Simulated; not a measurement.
# Simulated STM of Ir(310)

Wanted: filled- and empty-state images of Ir(310).

Method: plane-wave DFT, PBE, built-in PAW, in the first sound run; inputs show where later runs differ.

## Step 1: The starting structure

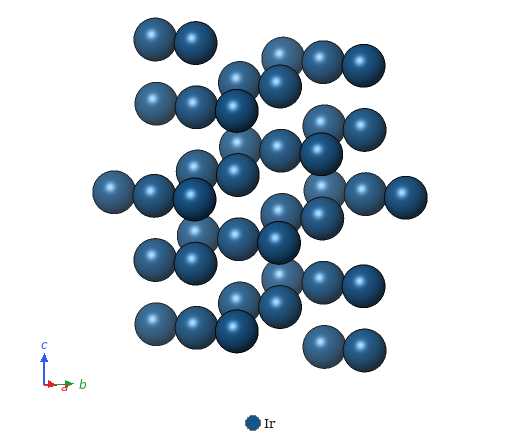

The cell as given, from the side, with the c axis up (iridium blue). 2×1×1 cells are drawn. Some periodic images of atoms are drawn too.

The cell holds 15 atoms: 15 Ir. Cell: a = 3.840 Å, b = 6.072 Å, c = 25.500 Å, α = 90.0°, β = 90.0°, γ = 90.0°. Vacuum lies along c.

## Step 2: Relaxing the slab

The structure is relaxed first, because levels and dipoles at a surface follow the positions of the outer atoms.

input.yaml reads:

```yaml
crystal:
  lattice:
    - [3.84, 0.0, 0.0]
    - [0.0, 6.07157311, 0.0]
    - [0.0, 0.0, 25.5002023505]
  atoms:
    - { symbol: Ir, position: [0.5, 0.9, 0.3333306882] }
    - { symbol: Ir, position: [0.0, 0.2, 0.3571405899] }
    - { symbol: Ir, position: [0.5, 0.5, 0.3809504916] }
    - { symbol: Ir, position: [0.0, 0.8, 0.4047603933] }
    - { symbol: Ir, position: [0.5, 0.1, 0.428570295] }
    - { symbol: Ir, position: [0.0, 0.4, 0.4523801966] }
    - { symbol: Ir, position: [0.5, 0.7, 0.4761900983] }
    - { symbol: Ir, position: [0.0, 0.0, 0.5] }
    - { symbol: Ir, position: [0.5, 0.3, 0.5238099017] }
    - { symbol: Ir, position: [0.0, 0.6, 0.5476198034] }
    - { symbol: Ir, position: [0.5, 0.9, 0.571429705] }
    - { symbol: Ir, position: [0.0, 0.2, 0.5952396067] }
    - { symbol: Ir, position: [0.5, 0.5, 0.6190495084] }
    - { symbol: Ir, position: [0.0, 0.8, 0.6428594101] }
    - { symbol: Ir, position: [0.5, 0.1, 0.6666693118] }
kpoints:
  mp_grid: { grid: [7, 5, 1] }
hamiltonian:
  xc: pbe
scf:
  occupations: { method: fermi_dirac, width: 0.1 }
  convergence: { dr2_threshold: 1.0e-08 }
efield:
  axis: 3
  dipole_correction: true
  ramp_position: 0.97
  ramp_width: 0.06
relax:
  f_tol: 0.015
  max_steps: 90
  constraints: [{ sites: [0, 1, 2, 3, 4] }]
output:
  write_potential: true
  write_density: true
  volumetric_format: npy
```

On the command line:

```bash
> dft run input.yaml --threads 4 --pin off --max-ram 12288MiB --backend cpu --events-out ev --progress --plain --runs-dir out
```

Numbers of over 12 decimals in the logs are rounded to 6 here.

The log of the run:

```text
Engine: dft, aarch64-unknown-linux-gnu
Pseudopotentials: kind: paw
Pseudopotential: Ir, paw, valence charge 17, recommended cutoff 420 eV (normal), Ir.paw
Functional definition: PBE
  parameter kappa = 0.804
  parameter beta = 0.066725
  exchange = pbe_x(kappa = kappa, mu = beta*pi^2/3)
  correlation = pbe_c(beta = beta)
Crystal: 15 atoms, lattice volume = 594.533 Å³
Basis set: ecut = 420 eV, 11601 PW (Γ), exchange–correlation on 54×90×360 points (8 copies of the dense FFT grid, shifted against one another)
Bands: 153, of which v1, the nominal top of the filled ones, is band 128 counted from 1 (127 counted from 0)
Symmetry: 2 space group operations
k-points: 12 of 35 (time reversal used)
Non-local potential: Ir, projectors of the file, l = 0: 3, l = 1: 2, l = 2: 2, l = 3: 1
PAW form: soft (Blöchl's): semilocal exchange-correlation on the pseudo side does not see the compensation charge
PAW one-centre angular grid: Ir, 590 points (default); XC on 64 Gauss nodes
Initial density: superposition of atomic densities (neutral atoms: chi_scale 0, normalization atom), corrected by the library's trained network
Initial wavefunctions: pseudopotential atomic-orbital guess
Functional: x = pbe(κ = 0.804, μ = 0.219515), c = pbe(β = 0.066725)
SCF iter   1: F=—  HF=-179020.738337 eV  |F-HF|=—  |Δ(HF+E_count)|=         —  Δρ=8.99e-3  dr2=4.00e0  ethr=1.77e-3  p=0.000 e·Å  D=2.58e-14 V/Å  ΔV_dip=-0.00 eV  dr2_dipole=2.56e-6  V_vac-E_F(+/−)=4.78/4.78 eV  ⟨swp⟩=7.4  Hψ=7462  notcnv=0  defer=20
efield: sawtooth ramp at fractional position 0.9700 (set: `efield.ramp_position`, or a place that a band, a saddle search or an elastic batch's reference lends), width 0.0600; the density the first Hamiltonian is built on has a dipole p = 0.000 e·Å; the dipole correction subtracts the counter field D = 2.58e-14 V/Å, which shifts the + side's vacuum level by -0.00 eV against the − side's; the planar-averaged density in the ramp window peaks in size at 1.5e-5 e/Å³
preconditioner: auto → LDOS  [metal: Δε(μ)=0.007 eV  Ē_g=5.801 eV  σ=0.100 eV  W_gap=0.02  n_scr=140 (ndim 8)  ℏωp=17.7 eV  f_vac=0.570  D(μ)=17.88/eV (n_scr^D=140)  β→1.0]
SCF iter   2: F=—  HF=-179020.661426 eV  |F-HF|=—  |Δ(HF+E_count)|=   7.69e-2  Δρ=2.79e-3  dr2=6.76e-2  ethr=1.57e-3  p=0.000 e·Å  D=1.12e-5 V/Å  ΔV_dip=-0.00 eV  dr2_dipole=4.30e-6  V_vac-E_F(+/−)=5.03/5.03 eV  ⟨swp⟩=2.3  Hψ=2201  notcnv=0  defer=35
SCF iter   3: F=—  HF=-179020.656150 eV  |F-HF|=—  |Δ(HF+E_count)|=   5.28e-3  Δρ=1.31e-3  dr2=3.44e-2  ethr=2.65e-5  p=0.000 e·Å  D=4.20e-6 V/Å  ΔV_dip=-0.00 eV  dr2_dipole=9.26e-8  V_vac-E_F(+/−)=5.02/5.02 eV  ⟨swp⟩=3.0  Hψ=3762  notcnv=0  defer=35
SCF iter   4: F=—  HF=-179020.649661 eV  |F-HF|=—  |Δ(HF+E_count)|=   6.49e-3  Δρ=2.93e-4  dr2=1.59e-3  ethr=1.35e-5  p=0.000 e·Å  D=2.20e-6 V/Å  ΔV_dip=-0.00 eV  dr2_dipole=1.36e-8  V_vac-E_F(+/−)=5.06/5.06 eV  ⟨swp⟩=2.0  Hψ=2693  notcnv=0  defer=35
SCF iter   5: F=—  HF=-179020.649552 eV  |F-HF|=—  |Δ(HF+E_count)|=   1.10e-4  Δρ=1.04e-4  dr2=1.84e-4  ethr=6.23e-7  p=0.000 e·Å  D=7.72e-7 V/Å  ΔV_dip=-0.00 eV  dr2_dipole=6.00e-10  V_vac-E_F(+/−)=5.07/5.07 eV  ⟨swp⟩=2.4  Hψ=2996  notcnv=0  defer=35
SCF iter   6: F=—  HF=-179020.649551 eV  |F-HF|=—  |Δ(HF+E_count)|=   6.24e-7  Δρ=4.21e-5  dr2=2.47e-5  ethr=7.21e-8  p=0.000 e·Å  D=2.45e-7 V/Å  ΔV_dip=-0.00 eV  dr2_dipole=5.54e-11  V_vac-E_F(+/−)=5.08/5.08 eV  ⟨swp⟩=2.0  Hψ=2707  notcnv=0  defer=35
SCF iter   7: F=—  HF=-179020.649558 eV  |F-HF|=—  |Δ(HF+E_count)|=   6.88e-6  Δρ=1.59e-5  dr2=3.17e-6  ethr=9.70e-9  p=0.000 e·Å  D=7.85e-8 V/Å  ΔV_dip=-0.00 eV  dr2_dipole=4.19e-11  V_vac-E_F(+/−)=5.08/5.08 eV  ⟨swp⟩=2.0  Hψ=2607  notcnv=0  defer=35
SCF iter   8: F=—  HF=-179020.648505 eV  |F-HF|=—  |Δ(HF+E_count)|=   1.05e-3  Δρ=4.71e-6  dr2=2.48e-7  ethr=1.24e-9  p=0.000 e·Å  D=3.49e-8 V/Å  ΔV_dip=-0.00 eV  dr2_dipole=5.80e-13  V_vac-E_F(+/−)=5.08/5.08 eV  ⟨swp⟩=2.1  Hψ=2697  notcnv=0  defer=35
SCF iter   9: F=—  HF=-179020.648506 eV  |F-HF|=—  |Δ(HF+E_count)|=   2.79e-7  Δρ=1.69e-6  dr2=3.20e-8  ethr=9.73e-11  p=0.000 e·Å  D=1.01e-8 V/Å  ΔV_dip=-0.00 eV  dr2_dipole=1.51e-13  V_vac-E_F(+/−)=5.09/5.09 eV  ⟨swp⟩=2.8  Hψ=3183  notcnv=0  defer=35
SCF iter  10: F=-179020.648506 eV  HF=-179020.648506 eV  |F-HF|=2.28e-8  |Δ(HF+E_count)|=   6.18e-8  Δρ=7.31e-7  dr2=6.00e-9  ethr=3.92e-12  p=0.000 e·Å  D=4.26e-9 V/Å  ΔV_dip=-0.00 eV  dr2_dipole=7.43e-16  V_vac-E_F(+/−)=5.09/5.09 eV  ⟨swp⟩=10.2  Hψ=13203  notcnv=0
SCF 1 converged in 10 iterations: F = -179020.648506 eV  dr2 = 6.00e-9
  greatest PAW one-centre occupation: 1.000 electrons in one spin orbital (limit 2), on the Ir atom at site 9 (counted from 0), in its partial waves of l = 0
relax step   1: F+E_penalty+E_count = -179020.64850575 eV  Δ(F+E_penalty+E_count) = +0.000e0 eV  max|allowed force component| = 1.559e0 eV/Å  Δτ_max = 0.0000 Å  (10 SCF iters, accepted)
Initial density: handed on by an earlier stage of this run
Initial wavefunctions: those handed on with the density
iter 1 solved again at ethr=1.02e-3 eV; its pass at ethr=3.10e-3 eV (dr2=2.59e0 eV) is discarded
SCF iter   1: F=—  HF=-179020.825461 eV  |F-HF|=—  |Δ(HF+E_count)|=         —  Δρ=1.09e-2  dr2=2.24e0  ethr=1.02e-3  p=0.000 e·Å  D=1.65e-7 V/Å  ΔV_dip=-0.00 eV  dr2_dipole=4.87e-1  V_vac-E_F(+/−)=5.06/5.06 eV  ⟨swp⟩=1.6  Hψ=6040  notcnv=0  defer=37
efield: sawtooth ramp at fractional position 0.9700 (set: `efield.ramp_position`, or a place that a band, a saddle search or an elastic batch's reference lends), width 0.0600; the density the first Hamiltonian is built on has a dipole p = 0.000 e·Å; the dipole correction subtracts the counter field D = 1.65e-7 V/Å, which shifts the + side's vacuum level by -0.00 eV against the − side's; the planar-averaged density in the ramp window peaks in size at 2.0e-6 e/Å³
preconditioner: auto → LDOS  [metal: Δε(μ)=0.005 eV  Ē_g=5.953 eV  σ=0.100 eV  W_gap=0.01  n_scr=140 (ndim 8)  ℏωp=17.7 eV  f_vac=0.575  D(μ)=17.54/eV (n_scr^D=140)  β→1.0]
SCF iter   2: F=—  HF=-179020.755068 eV  |F-HF|=—  |Δ(HF+E_count)|=   7.04e-2  Δρ=4.14e-3  dr2=1.57e-1  ethr=8.77e-4  p=0.002 e·Å  D=4.99e-4 V/Å  ΔV_dip=-0.01 eV  dr2_dipole=6.05e-4  V_vac-E_F(+/−)=5.08/5.09 eV  ⟨swp⟩=2.2  Hψ=2872  notcnv=0  defer=37
SCF iter   3: F=—  HF=-179020.727828 eV  |F-HF|=—  |Δ(HF+E_count)|=   2.72e-2  Δρ=1.94e-3  dr2=4.90e-2  ethr=6.16e-5  p=-0.009 e·Å  D=-2.61e-3 V/Å  ΔV_dip=0.07 eV  dr2_dipole=1.28e-4  V_vac-E_F(+/−)=5.16/5.09 eV  ⟨swp⟩=2.3  Hψ=3273  notcnv=0  defer=37
[...]
SCF iter  10: F=-179020.857282 eV  HF=-179020.857281 eV  |F-HF|=6.20e-9  |Δ(HF+E_count)|=   2.37e-8  Δρ=3.05e-7  dr2=1.01e-9  ethr=3.92e-12  p=-0.007 e·Å  D=-2.22e-3 V/Å  ΔV_dip=0.06 eV  dr2_dipole=5.63e-12  V_vac-E_F(+/−)=5.15/5.09 eV  ⟨swp⟩=9.5  Hψ=12023  notcnv=0
SCF 3 converged in 10 iterations: F = -179020.857282 eV  dr2 = 1.01e-9
relax step   3: F+E_penalty+E_count = -179020.85728151 eV  Δ(F+E_penalty+E_count) = -1.432e-1 eV  max|allowed force component| = 1.780e-1 eV/Å  Δτ_max = 0.0766 Å  (10 SCF iters, accepted)
[...]
relax step   4: F+E_penalty+E_count = -179020.85910200 eV  Δ(F+E_penalty+E_count) = -1.820e-3 eV  max|allowed force component| = 3.664e-2 eV/Å  Δτ_max = 0.0111 Å  (8 SCF iters, accepted)
[...]
relax step   5: F+E_penalty+E_count = -179020.85917123 eV  Δ(F+E_penalty+E_count) = -6.922e-5 eV  max|allowed force component| = 2.176e-2 eV/Å  Δτ_max = 0.0064 Å  (6 SCF iters, accepted)
SCF iter   1: F=—  HF=-179020.860265 eV  |F-HF|=—  |Δ(HF+E_count)|=         —  Δρ=9.95e-5  dr2=5.12e-5  ethr=2.16e-7  p=-0.007 e·Å  D=-2.20e-3 V/Å  ΔV_dip=0.06 eV  dr2_dipole=1.53e-6  V_vac-E_F(+/−)=5.15/5.09 eV  ⟨swp⟩=2.9  Hψ=3300  notcnv=0  defer=37
efield: sawtooth ramp at fractional position 0.9700 (set: `efield.ramp_position`, or a place that a band, a saddle search or an elastic batch's reference lends), width 0.0600; the density the first Hamiltonian is built on has a dipole p = -0.007 e·Å; the dipole correction subtracts the counter field D = -2.20e-3 V/Å, which shifts the + side's vacuum level by +0.06 eV against the − side's; the planar-averaged density in the ramp window peaks in size at 3.5e-6 e/Å³
preconditioner: auto → LDOS  [metal: Δε(μ)=0.036 eV  Ē_g=5.912 eV  σ=0.100 eV  W_gap=0.09  n_scr=140 (ndim 8)  ℏωp=17.7 eV  f_vac=0.572  D(μ)=17.78/eV (n_scr^D=140)  β→1.0]
SCF iter   2: F=—  HF=-179020.860262 eV  |F-HF|=—  |Δ(HF+E_count)|=   3.12e-6  Δρ=3.09e-5  dr2=7.73e-6  ethr=2.01e-8  p=-0.007 e·Å  D=-2.19e-3 V/Å  ΔV_dip=0.06 eV  dr2_dipole=1.38e-8  V_vac-E_F(+/−)=5.14/5.09 eV  ⟨swp⟩=2.5  Hψ=3740  notcnv=0  defer=37
SCF iter   3: F=—  HF=-179020.859218 eV  |F-HF|=—  |Δ(HF+E_count)|=   1.04e-3  Δρ=1.31e-5  dr2=2.05e-6  ethr=3.03e-9  p=-0.007 e·Å  D=-2.20e-3 V/Å  ΔV_dip=0.06 eV  dr2_dipole=2.06e-9  V_vac-E_F(+/−)=5.14/5.09 eV  ⟨swp⟩=2.3  Hψ=3233  notcnv=0  defer=37
SCF iter   4: F=—  HF=-179020.859218 eV  |F-HF|=—  |Δ(HF+E_count)|=   4.28e-7  Δρ=2.79e-6  dr2=5.74e-8  ethr=8.03e-10  p=-0.007 e·Å  D=-2.20e-3 V/Å  ΔV_dip=0.06 eV  dr2_dipole=3.35e-12  V_vac-E_F(+/−)=5.14/5.09 eV  ⟨swp⟩=2.7  Hψ=3068  notcnv=0  defer=37
SCF iter   5: F=-179020.859218 eV  HF=-179020.859218 eV  |F-HF|=2.44e-8  |Δ(HF+E_count)|=   5.65e-8  Δρ=7.61e-7  dr2=5.61e-9  ethr=3.92e-12  p=-0.007 e·Å  D=-2.20e-3 V/Å  ΔV_dip=0.06 eV  dr2_dipole=2.10e-11  V_vac-E_F(+/−)=5.14/5.09 eV  ⟨swp⟩=10.4  Hψ=14009  notcnv=0
SCF 6 converged in 5 iterations: F = -179020.859218 eV  dr2 = 5.61e-9
relax step   6: F+E_penalty+E_count = -179020.85921798 eV  Δ(F+E_penalty+E_count) = -4.675e-5 eV  max|allowed force component| = 2.176e-3 eV/Å  Δτ_max = 0.0030 Å  (5 SCF iters, accepted)
NSCF: frozen V_eff on 12 k-points
the band table was solved once a step of the walk had ended and its energy, with any forces and stress, was formed, with the checks that follow a solve (8654 applications of the Hamiltonian). They found nothing against the state; the energy, forces and stress were not computed again (output.eigenvalues in the input reference)
WARN: The output density's exchange-correlation potential varies sharply where the density is thin. Do not read a vacuum level from v_tot or v_xc, or from such a field of the output density. On a cell that repeats whose density bears no net charge and no dipole along the vacuum's axis use v_es (v_loc + v_h of the components); under efield.dipole_correction with no amplitude use v_es + v_field, which holds any externa [...]
SCF converged after 5 iterations
Free energy (F): -179020.859218 eV
Harris-Foulkes:  -179020.859218 eV  (|F-HF|=2.44e-8)
Internal energy: -179020.266560 eV  (E = F + TS)
E sigma→0 (E₀):  -179020.562889 eV
Entropy (-TS):   -0.592658 eV (-39.511 meV/atom)
Fermi energy:    5.867909 eV
Dipole field:    D = -0.002200 V/Å  (p = -0.007227 e·Å, saw-weighted, corrected)
Work function:   Φ+ = 5.1449 eV   Φ− = 5.0888 eV
Levels:          The Fermi level and band energies are counted from a zero that moves with the ramp; work functions are not
--- Per-component energies (eV) ---
  E_band       = -6212.900675
  E_kinetic    = 9325.278099
  E_local      = -458324.785477  (includes V_loc(G=0)·N_el)
  E_nonlocal   = 1096.886653
  E_hartree    = 224825.547959
  E_xc         = -4005.071988
  E_vxc        = -4481.419937  (∫ρ·V_xc dr)
  E_paw        = -138352.135338  (= ΣΔE_a)
  E_vpaw       = -3479.938581  (= ΣTr[D̂ρ^β])
  E_aug_tail   = 0.000852  (compensation charges beyond the density's cutoff)
  E_efield     = 0.000008  (sawtooth field / dipole correction)
  E_vefield    = -0.000941  (∫n·V_field dr)
  E_ewald      = 186414.012673
  E_smearing   = -0.592658  (= −TS)
  E_closure    = 0.000000  (closes the sum)
  Σ components = -179020.859218   (vs F -179020.859218, Δ=0.00e0)
--- Forces (eV/Å), atoms counted from 1 ---
  atom   1  Ir     0.00000000     0.25465771     1.54663954
  atom   2  Ir     0.00000000    -0.66906744     0.54812823
  atom   3  Ir    -0.00000000    -0.13043628    -0.38719711
  atom   4  Ir    -0.00000000     0.16704045    -1.04003187
  atom   5  Ir    -0.00000000     0.37821523    -0.66642853
  atom   6  Ir    -0.00000000     0.00172754    -0.00202441
  atom   7  Ir     0.00000000    -0.00048668     0.00059673
  atom   8  Ir     0.00000000     0.00124382    -0.00049338
  atom   9  Ir    -0.00000000    -0.00107575     0.00113169
  atom  10  Ir    -0.00000000    -0.00217609    -0.00028311
  atom  11  Ir     0.00000000     0.00060956    -0.00129737
  atom  12  Ir    -0.00000000    -0.00137894     0.00061129
  atom  13  Ir     0.00000000    -0.00151713     0.00003501
  atom  14  Ir    -0.00000000     0.00100371     0.00175222
  atom  15  Ir    -0.00000000     0.00163549    -0.00114004
  max |Σ_I F_I| component: 4.78e-6 eV/Å
--- Band table (eV; the first three rows and the last of 12) ---
  k-point 0: bands = [... 124 lower, 5.6212, 5.6511, 5.7927, 5.9751, 6.0270, 6.1010, 6.2382, 6.2595, ... 21 higher]
  k-point 1: bands = [... 124 lower, 5.7165, 5.8534, 5.8657, 5.9553, 6.0962, 6.2080, 6.2085, 6.2728, ... 21 higher]
  k-point 2: bands = [... 124 lower, 5.6682, 5.7809, 5.8478, 6.0377, 6.0482, 6.2137, 6.3093, 6.4968, ... 21 higher]
  k-point 11: bands = [... 124 lower, 5.3929, 5.5709, 5.6137, 5.8275, 5.9806, 6.0300, 6.2814, 6.3328, ... 21 higher]
--- Relaxed structure (6 steps of the walk, 6 accepted, 0 SCFs on fresh bases) ---
  F+E_penalty+E_count = -179020.85921798 eV   max|allowed force component| = 2.176e-3 eV/Å
  atoms:
    - { symbol: Ir, position: [0.5, 0.900000, 0.333331] }
    - { symbol: Ir, position: [0.0, 0.2, 0.3571405899] }
    - { symbol: Ir, position: [0.5, 0.5, 0.380950] }
    - { symbol: Ir, position: [0.0, 0.8, 0.404760] }
    - { symbol: Ir, position: [0.5, 0.1, 0.428570] }
    - { symbol: Ir, position: [-1.085719750963536e-18, 0.402204, 0.450908] }
    - { symbol: Ir, position: [0.5, 0.697275, 0.476514] }
    - { symbol: Ir, position: [3.266159010561566e-19, -0.00213325, 0.500443] }
    - { symbol: Ir, position: [0.5, 0.296940, 0.523736] }
    - { symbol: Ir, position: [8.940447320774062e-19, 0.590939, 0.548832] }
    - { symbol: Ir, position: [0.5, 0.891631, 0.571901] }
    - { symbol: Ir, position: [2.1961101273996213e-18, 0.198679, 0.598218] }
    - { symbol: Ir, position: [0.5, 0.497149, 0.620191] }
    - { symbol: Ir, position: [-1.4139183740260699e-18, 0.800587, 0.640942] }
    - { symbol: Ir, position: [0.5, 0.094003, 0.662558] }
```

The job ended after 4.7 min (4 threads of Arm Neoverse V1, shared host; peak memory 2.1 GiB; 18 min of CPU time).

Step by step:

```
step  energy less that of the first step (eV)  largest force component (eV/Å)
   1                                   0.0000                          1.5589
   2                                  -0.0656                          1.8030
   3                                  -0.2088                          0.1780
   4                                  -0.2106                          0.0366
   5                                  -0.2107                          0.0218
   6                                  -0.2107                          0.0022
```

Forces are held to the 2 operations that the run works with; a distortion that breaks them can't arise in this run.

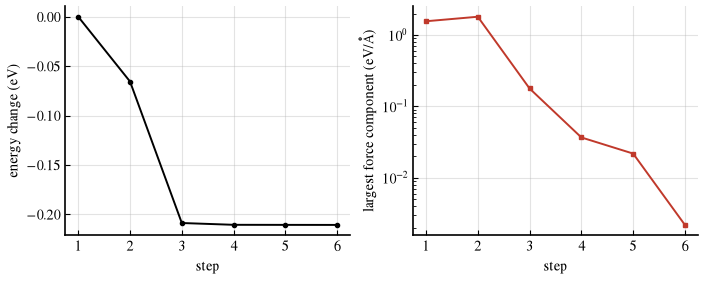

Energy and largest force along the relaxation.

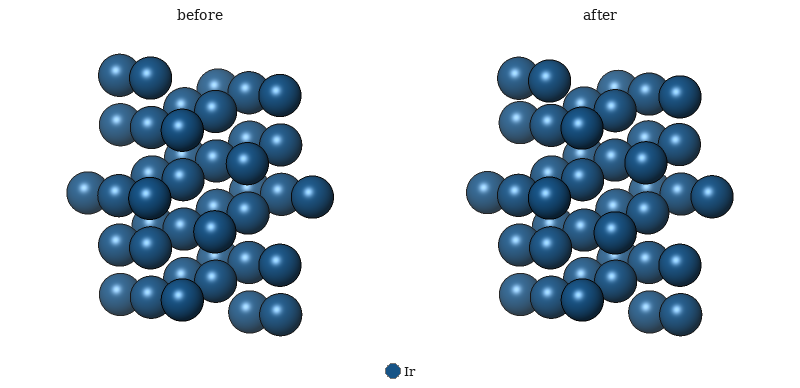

The structure before and after the relaxation, drawn at the same scale.

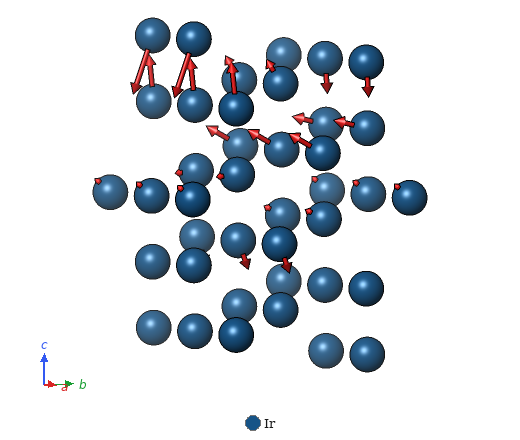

Displacements in the relaxation, exaggerated; the longest in the cell stands for 0.11 Å. 2×1×1 cells are drawn. Some periodic images of atoms are drawn too.

The atoms that moved most (Å):

```
atom     dx      dy      dz  length
Ir15  0.000  -0.036  -0.105   0.111
Ir12  0.000  -0.008   0.076   0.076
Ir10  0.000  -0.055   0.031   0.063
Ir11  0.000  -0.051   0.012   0.052
Ir14  0.000   0.004  -0.049   0.049
 Ir6  0.000   0.013  -0.038   0.040
Ir13  0.000  -0.017   0.029   0.034
 Ir9  0.000  -0.019  -0.002   0.019
```

This step gave:

```yaml
energy_at_zero_smearing: -179020.5629 eV
work_function_upper_face: 5.145 eV
work_function_lower_face: 5.089 eV
dipole_along_the_normal: -0.007227 e·Å
step_between_the_vacuum_levels: 0.05609 eV
```

The relaxation took 6 steps and lowered the energy by 0.21 eV; the largest force on the free atoms ends at 0.0022 eV/Å.

The work function of the upper face is 5.14 eV.

[end of part 1 of 3]

[Logs are printed without paths, hosts, clocks, repeated set-up lines and the standing remarks that a program may print on its own settings, such as how far it seeks lower states.]

[Hosts, paths, dates, database ids (printed as entryN), source tags and the programs' standing remarks are cut or masked in the printed files.]
